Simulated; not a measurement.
**Geometry relaxation of TlIO3 (part 3 of 3)**

TlIO3 (10 atoms in the cell); DFT, PBEsol, plane waves, PAW, no spin polarisation; cutoff 420 eV, 4×4×4 k-mesh, Fermi–Dirac smearing of 0.03 eV. The structure was built on a prototype by a generator; it need not be a known phase.

Geometry of the input (Å; fractional positions):
```
0.0000  4.5032  4.5032
4.5032  0.0000  4.5032
4.5032  4.5032  0.0000
Tl 0.2500  0.2500  0.2500
Tl 0.7500  0.7500  0.7500
I  0.5000  0.5000  0.5000
I  0.0000  0.0000  0.0000
O  0.2230  0.2230  0.7770
O  0.2230  0.7770  0.7770
O  0.7770  0.7770  0.2230
O  0.2230  0.7770  0.2230
O  0.7770  0.2230  0.7770
O  0.7770  0.2230  0.2230
```

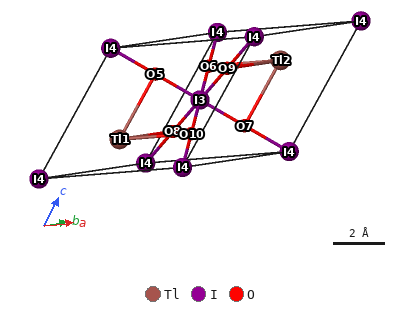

Fig. 1: The geometry at step 5 of the log (ball-and-stick view of the cell of the calculation, seen at an oblique angle; atoms are numbered from 1 in the order of the input).

**Output, continued**
```
  k-point 0: bands = ["-38.2148", "-38.2148", "-38.2124", "-38.2124", "-38.2109", "-38.2109", "-38.2109", "-38.2103", "-38.2103", "-38.2103", "-10.8056", "-8.3462", "-8.3462", "-8.3462", "-7.4688", "-7.4688", "-6.5181", "0.0570", "0.4371", "0.4371", "0.4752", "0.4752", "0.4752", "0.5002", "0.5002", "0.5002", "0.5535", "0.5535", "1.1649", "1.1649", "1.1649", "5.2128", "5.2128", "5.2128", "5.9564", "5.9564", "6.0474", "6.7645", "7.2601", "7.2601", "7.2601", "7.6150", "7.6150", "7.6150", "8.5440", "8.5440", "8.5440", "9.4900", "9.4900", "9.4900", "11.7056", "16.2163", "16.2163", "16.2163", "16.2762", "16.2762", "16.2762", "17.7994"]
  k-point 1: bands = ["-38.2144", "-38.2144", "-38.2128", "-38.2128", "-38.2108", "-38.2108", "-38.2108", "-38.2104", "-38.2104", "-38.2104", "-10.5934", "-9.0631", "-8.2348", "-8.2348", "-7.6185", "-7.6185", "-5.5040", "-1.6962", "0.4170", "0.4170", "0.4469", "0.4593", "0.4593", "0.4648", "0.4649", "0.4649", "0.5257", "0.5257", "1.6962", "1.6962", "2.9589", "4.6051", "4.7880", "4.7880", "5.5090", "5.5834", "5.5834", "7.0876", "7.0876", "7.6162", "7.6162", "7.7161", "7.7391", "8.2152", "8.2152", "8.2573", "8.3945", "8.4791", "11.0573", "11.0573", "12.7081", "15.3714", "15.3714", "15.4609", "15.4697", "16.0571", "16.1309", "16.1309"]
  k-point 2: bands = ["-38.2136", "-38.2136", "-38.2136", "-38.2136", "-38.2106", "-38.2106", "-38.2106", "-38.2106", "-38.2106", "-38.2106", "-9.9824", "-9.9817", "-7.9455", "-7.9455", "-7.9453", "-7.9453", "-3.7170", "-3.7164", "0.4064", "0.4064", "0.4064", "0.4064", "0.4272", "0.4272", "0.4877", "0.4877", "0.4877", "0.4877", "3.0413", "3.0413", "3.0416", "3.0416", "4.1378", "4.1378", "6.2434", "6.2441", "6.3427", "6.3427", "6.3428", "6.3428", "7.9136", "7.9136", "7.9137", "7.9137", "8.0541", "8.0542", "9.1142", "9.1144", "13.3952", "13.3952", "13.3965", "13.3965", "13.7562", "13.7565", "15.0597", "15.0602", "16.1002", "16.1002"]
  k-point 7: bands = ["-38.2143", "-38.2143", "-38.2129", "-38.2129", "-38.2107", "-38.2107", "-38.2106", "-38.2106", "-38.2104", "-38.2104", "-9.8556", "-9.8548", "-8.3843", "-8.3843", "-7.7780", "-7.7779", "-3.2259", "-3.2253", "0.3063", "0.3063", "0.3826", "0.3826", "0.4308", "0.4308", "0.4344", "0.4344", "0.5217", "0.5217", "1.6105", "1.6105", "3.5641", "3.5644", "4.0405", "4.0405", "6.3851", "6.3851", "7.0984", "7.0985", "7.1058", "7.1062", "7.4968", "7.4968", "8.1096", "8.1096", "8.5621", "8.5629", "9.0519", "9.0519", "11.4556", "11.4556", "13.5627", "13.5635", "14.3896", "14.3900", "15.1263", "15.1263", "15.6619", "15.6619"]
--- Relaxed structure (6 steps of the walk, 6 accepted, 2 SCFs on fresh bases) ---
  F+E_penalty+E_count = -40809.43433297 eV   max|allowed force component| = 6.698e-4 eV/Å   (the final SCF, on the basis selected at the relaxed cell)
  cell:  # Å, volume = 147.9288 Å³
    - [-1.121380280966527e-33, 4.19766335373597, 4.19766335373597]
    - [4.19766335373597, -2.8565925881526626e-33, 4.19766335373597]
    - [4.19766335373597, 4.19766335373597, -7.869961335183266e-34]
  atoms:
    - { symbol: Tl, position: [0.25, 0.25, 0.25] }
    - { symbol: Tl, position: [0.7500000000000001, 0.7500000000000001, 0.7500000000000001] }
    - { symbol: I, position: [0.5, 0.5, 0.5] }
    - { symbol: I, position: [-1.6948156920759367e-18, -7.70288691089113e-19, 7.702886910891166e-19] }
    - { symbol: O, position: [0.24999352469819303, 0.24999352469819303, 0.750006475301807] }
    - { symbol: O, position: [0.24999352469819303, 0.750006475301807, 0.750006475301807] }
    - { symbol: O, position: [0.750006475301807, 0.750006475301807, 0.24999352469819303] }
    - { symbol: O, position: [0.24999352469819297, 0.750006475301807, 0.24999352469819303] }
    - { symbol: O, position: [0.750006475301807, 0.24999352469819303, 0.750006475301807] }
    - { symbol: O, position: [0.750006475301807, 0.24999352469819297, 0.24999352469819303] }
```

**File rho_z.tsv**
```
# z_ang	rho[e/angstrom^3]
# format = dft-planar-average/11
# lattice	-0.000000000	4.197663354	4.197663354
# lattice	4.197663354	-0.000000000	4.197663354
# lattice	4.197663354	4.197663354	-0.000000000
# sites	10
# site	81	2.098831677	2.098831677	2.098831677
# site	81	6.296495031	6.296495031	6.296495031
# site	53	4.197663354	4.197663354	4.197663354
# site	53	0.000000000	-0.000000000	-0.000000000
# site	8	4.197663354	4.197663354	2.098777315
# site	8	6.296549393	4.197663354	4.197663354
# site	8	4.197663354	4.197663354	6.296549393
# site	8	4.197663354	2.098777315	4.197663354
# site	8	4.197663354	6.296549393	4.197663354
# site	8	2.098777315	4.197663354	4.197663354
0.000000	5.939322e-1
0.148410	5.743705e-1
0.296820	5.232484e-1
0.445229	4.647924e-1
0.593639	4.349478e-1
0.742049	4.674482e-1
0.890459	5.734230e-1
1.038869	7.290323e-1
1.187278	8.896339e-1
1.335688	1.009245e0
1.484098	1.053329e0
1.632508	1.009210e0
1.780918	8.895737e-1
1.929328	7.289636e-1
2.077737	5.733637e-1
2.226147	4.674066e-1
2.374557	4.349211e-1
2.522967	4.647754e-1
2.671377	5.232377e-1
2.819786	5.743632e-1
2.968196	5.939260e-1
3.116606	5.743632e-1
3.265016	5.232377e-1
3.413426	4.647754e-1
3.561835	4.349211e-1
3.710245	4.674066e-1
3.858655	5.733637e-1
4.007065	7.289636e-1
4.155475	8.895737e-1
4.303885	1.009210e0
4.452294	1.053329e0
4.600704	1.009245e0
4.749114	8.896339e-1
4.897524	7.290323e-1
5.045934	5.734230e-1
5.194343	4.674482e-1
5.342753	4.349478e-1
5.491163	4.647924e-1
5.639573	5.232484e-1
5.787983	5.743705e-1
```

**File v_z.tsv**
```
# z_ang	v_es[eV]	v_tot[eV]
# format = dft-planar-average/11
# xc	pbesol
# density_cutoff_ev	1680
# datasets	Tl=:simpson_from_first_knot:soft:shift=-1050779	I=:simpson_from_first_knot:soft:shift=-1262790	O=:simpson_from_first_knot:soft:shift=-234619
# lattice	-0.000000000	4.197663354	4.197663354
# lattice	4.197663354	-0.000000000	4.197663354
# lattice	4.197663354	4.197663354	-0.000000000
# sites	10
# site	81	2.098831677	2.098831677	2.098831677
# site	81	6.296495031	6.296495031	6.296495031
# site	53	4.197663354	4.197663354	4.197663354
# site	53	0.000000000	-0.000000000	-0.000000000
# site	8	4.197663354	4.197663354	2.098777315
# site	8	6.296549393	4.197663354	4.197663354
# site	8	4.197663354	4.197663354	6.296549393
# site	8	4.197663354	2.098777315	4.197663354
# site	8	4.197663354	6.296549393	4.197663354
# site	8	2.098777315	4.197663354	4.197663354
0.000000	1.025084e1	1.180736e0
0.148410	1.012571e1	9.651137e-1
0.296820	9.730974e0	3.140057e-1
0.445229	9.065336e0	-7.584535e-1
0.593639	8.155926e0	-2.208115e0
0.742049	6.720795e0	-4.269687e0
0.890459	5.056834e0	-6.581929e0
1.038869	3.690520e0	-8.542195e0
1.187278	2.668483e0	-1.003120e1
1.335688	2.005596e0	-1.098852e1
1.484098	1.770292e0	-1.132408e1
1.632508	2.005882e0	-1.098817e1
1.780918	2.668994e0	-1.003057e1
1.929328	3.691153e0	-8.541386e0
2.077737	5.057539e0	-6.581011e0
2.226147	6.721415e0	-4.268843e0
2.374557	8.156174e0	-2.207665e0
2.522967	9.065379e0	-7.582471e-1
2.671377	9.731000e0	3.141610e-1
2.819786	1.012569e1	9.652058e-1
2.968196	1.025083e1	1.180823e0
3.116606	1.012569e1	9.652058e-1
3.265016	9.731000e0	3.141610e-1
3.413426	9.065379e0	-7.582471e-1
3.561835	8.156174e0	-2.207665e0
3.710245	6.721415e0	-4.268843e0
3.858655	5.057539e0	-6.581011e0
4.007065	3.691153e0	-8.541386e0
4.155475	2.668994e0	-1.003057e1
4.303885	2.005882e0	-1.098817e1
4.452294	1.770292e0	-1.132408e1
4.600704	2.005596e0	-1.098852e1
4.749114	2.668483e0	-1.003120e1
4.897524	3.690520e0	-8.542195e0
5.045934	5.056834e0	-6.581929e0
5.194343	6.720795e0	-4.269687e0
5.342753	8.155926e0	-2.208115e0
5.491163	9.065336e0	-7.584535e-1
5.639573	9.730974e0	3.140057e-1
5.787983	1.012571e1	9.651137e-1
```

**Trajectory as extended XYZ (Å, eV, eV/Å), 8 frames, from step=1 to step=8**
```
10
Lattice="0.0000 4.5032 4.5032 4.5032 0.0000 4.5032 4.5032 4.5032 0.0000" Properties=species:S:1:pos:R:3:forces:R:3 step=1 energy=-40807.07445 pressure_GPa=-10.48
Tl    2.2516    2.2516    2.2516    0.0000   0.0000   0.0000
Tl    6.7548    6.7548    6.7548    0.0000   0.0000   0.0000
I     4.5032    4.5032    4.5032    0.0000   0.0000   0.0000
I     0.0000    0.0000    0.0000    0.0000   0.0000   0.0000
O     4.5032    4.5032    2.0080    0.0000   0.0000   0.3909
O     6.9984    4.5032    4.5032   -0.3909   0.0000   0.0000
O     4.5032    4.5032    6.9984    0.0000   0.0000  -0.3909
O     4.5032    2.0080    4.5032    0.0000   0.3909   0.0000
O     4.5032    6.9984    4.5032    0.0000  -0.3909   0.0000
O     2.0080    4.5032    4.5032    0.3909   0.0000   0.0000
10
Lattice="0.0000 4.2831 4.2831 4.2831 0.0000 4.2831 4.2831 4.2831 0.0000" Properties=species:S:1:pos:R:3:forces:R:3 step=2 energy=-40808.70662 pressure_GPa=-3.01
Tl    2.1415    2.1415    2.1415    0.0000   0.0000   0.0000
Tl    6.4246    6.4246    6.4246    0.0000   0.0000   0.0000
I     4.2831    4.2831    4.2831    0.0000   0.0000   0.0000
I     0.0000    0.0000    0.0000    0.0000   0.0000   0.0000
O     4.2831    4.2831    1.9865    0.0000   0.0000   1.1128
O     6.5797    4.2831    4.2831   -1.1128   0.0000   0.0000
O     4.2831    4.2831    6.5797    0.0000   0.0000  -1.1128
O     4.2831    1.9865    4.2831    0.0000   1.1128   0.0000
O     4.2831    6.5797    4.2831    0.0000  -1.1128   0.0000
O     1.9865    4.2831    4.2831    1.1128   0.0000   0.0000
10
Lattice="0.0000 4.0650 4.0650 4.0650 0.0000 4.0650 4.0650 4.0650 0.0000" Properties=species:S:1:pos:R:3:forces:R:3 step=3 energy=-40808.86183 pressure_GPa=16.44
Tl    2.0325    2.0325    2.0325    0.0000   0.0000   0.0000
Tl    6.0974    6.0974    6.0974    0.0000   0.0000   0.0000
I     4.0650    4.0650    4.0650    0.0000   0.0000   0.0000
I     0.0000    0.0000    0.0000    0.0000   0.0000   0.0000
O     4.0650    4.0650    2.0378    0.0000   0.0000  -0.0987
O     6.0922    4.0650    4.0650    0.0987   0.0000   0.0000
O     4.0650    4.0650    6.0922    0.0000   0.0000   0.0987
O     4.0650    2.0378    4.0650    0.0000  -0.0987   0.0000
O     4.0650    6.0922    4.0650    0.0000   0.0987   0.0000
O     2.0378    4.0650    4.0650   -0.0987   0.0000   0.0000
10
Lattice="0.0000 4.1961 4.1961 4.1961 0.0000 4.1961 4.1961 4.1961 0.0000" Properties=species:S:1:pos:R:3:forces:R:3 step=4 energy=-40809.47331 pressure_GPa=0.65
Tl    2.0980    2.0980    2.0980    0.0000   0.0000   0.0000
Tl    6.2941    6.2941    6.2941    0.0000   0.0000   0.0000
I     4.1961    4.1961    4.1961    0.0000   0.0000   0.0000
I     0.0000    0.0000    0.0000    0.0000   0.0000   0.0000
O     4.1961    4.1961    2.0976    0.0000   0.0000   0.0050
O     6.2945    4.1961    4.1961   -0.0050   0.0000   0.0000
O     4.1961    4.1961    6.2945    0.0000   0.0000  -0.0050
O     4.1961    2.0976    4.1961    0.0000   0.0050   0.0000
O     4.1961    6.2945    4.1961    0.0000  -0.0050   0.0000
O     2.0976    4.1961    4.1961    0.0050   0.0000   0.0000
10
Lattice="0.0000 4.2027 4.2027 4.2027 0.0000 4.2027 4.2027 4.2027 0.0000" Properties=species:S:1:pos:R:3:forces:R:3 step=5 energy=-40809.47257 pressure_GPa=0.05
Tl    2.1013    2.1013    2.1013    0.0000   0.0000   0.0000
Tl    6.3040    6.3040    6.3040    0.0000   0.0000   0.0000
I     4.2027    4.2027    4.2027    0.0000   0.0000   0.0000
I     0.0000    0.0000    0.0000    0.0000   0.0000   0.0000
O     4.2027    4.2027    2.1013    0.0000   0.0000  -0.0002
O     6.3040    4.2027    4.2027    0.0002   0.0000   0.0000
O     4.2027    4.2027    6.3040    0.0000   0.0000   0.0002
O     4.2027    2.1013    4.2027    0.0000  -0.0002   0.0000
O     4.2027    6.3040    4.2027    0.0000   0.0002   0.0000
O     2.1013    4.2027    4.2027   -0.0002   0.0000   0.0000
10
Lattice="0.0000 4.2027 4.2027 4.2027 0.0000 4.2027 4.2027 4.2027 0.0000" Properties=species:S:1:pos:R:3:forces:R:3 step=6 energy=-40809.43446 pressure_GPa=-0.46
Tl    2.1013    2.1013    2.1013    0.0000   0.0000   0.0000
Tl    6.3040    6.3040    6.3040    0.0000   0.0000   0.0000
I     4.2027    4.2027    4.2027    0.0000   0.0000   0.0000
I     0.0000    0.0000    0.0000    0.0000   0.0000   0.0000
O     4.2027    4.2027    2.1013    0.0000   0.0000  -0.0002
O     6.3040    4.2027    4.2027    0.0002   0.0000   0.0000
O     4.2027    4.2027    6.3040    0.0000   0.0000   0.0002
O     4.2027    2.1013    4.2027    0.0000  -0.0002   0.0000
O     4.2027    6.3040    4.2027    0.0000   0.0002   0.0000
O     2.1013    4.2027    4.2027   -0.0002   0.0000   0.0000
10
Lattice="0.0000 4.1977 4.1977 4.1977 0.0000 4.1977 4.1977 4.1977 0.0000" Properties=species:S:1:pos:R:3:forces:R:3 step=7 energy=-40809.43690 pressure_GPa=0.01
Tl    2.0988    2.0988    2.0988    0.0000   0.0000   0.0000
Tl    6.2965    6.2965    6.2965    0.0000   0.0000   0.0000
I     4.1977    4.1977    4.1977    0.0000   0.0000   0.0000
I     0.0000    0.0000    0.0000    0.0000   0.0000   0.0000
O     4.1977    4.1977    2.0988    0.0000   0.0000   0.0007
O     6.2965    4.1977    4.1977   -0.0007   0.0000   0.0000
O     4.1977    4.1977    6.2965    0.0000   0.0000  -0.0007
O     4.1977    2.0988    4.1977    0.0000   0.0007   0.0000
O     4.1977    6.2965    4.1977    0.0000  -0.0007   0.0000
O     2.0988    4.1977    4.1977    0.0007   0.0000   0.0000
10
Lattice="0.0000 4.1977 4.1977 4.1977 0.0000 4.1977 4.1977 4.1977 0.0000" Properties=species:S:1:pos:R:3:forces:R:3 step=8 energy=-40809.43433 pressure_GPa=-0.00
Tl    2.0988    2.0988    2.0988    0.0000   0.0000   0.0000
Tl    6.2965    6.2965    6.2965    0.0000   0.0000   0.0000
I     4.1977    4.1977    4.1977    0.0000   0.0000   0.0000
I     0.0000    0.0000    0.0000    0.0000   0.0000   0.0000
O     4.1977    4.1977    2.0988    0.0000   0.0000   0.0007
O     6.2965    4.1977    4.1977   -0.0007   0.0000   0.0000
O     4.1977    4.1977    6.2965    0.0000   0.0000  -0.0007
O     4.1977    2.0988    4.1977    0.0000   0.0007   0.0000
O     4.1977    6.2965    4.1977    0.0000  -0.0007   0.0000
O     2.0988    4.1977    4.1977    0.0007   0.0000   0.0000
```

**Summary**

```json
{"quantity": "outcome", "value": "converged"}
{"quantity": "space group (tolerance 0.01 Å)", "value": "Fm-3m (225) → Pm-3m (221)"}
{"quantity": "electrons treated", "value": "96"}
{"quantity": "free energy", "value": "−40809.4343 eV"}
{"quantity": "Fermi energy", "value": "10.009 eV"}
{"quantity": "band gap", "value": "none (metallic)"}
{"quantity": "pressure", "value": "0.00 GPa"}
{"quantity": "final volume", "value": "147.93 Å³"}
{"quantity": "largest force (length of the vector) at the end", "value": "0.001 eV/Å"}
{"quantity": "final cell", "value": "a = 5.936 Å, b = 5.936 Å, c = 5.936 Å, α = 60.00°, β = 60.00°, γ = 60.00°"}
{"quantity": "hardware", "value": "4 threads of Arm Neoverse V1, 24 GiB of memory available, shared host"}
{"quantity": "wall time", "value": "14 s (CPU time 50 s)"}
{"quantity": "peak memory", "value": "0.64 GiB"}
```

**Notes**

Spin–orbit coupling is left out, which matters for Tl.
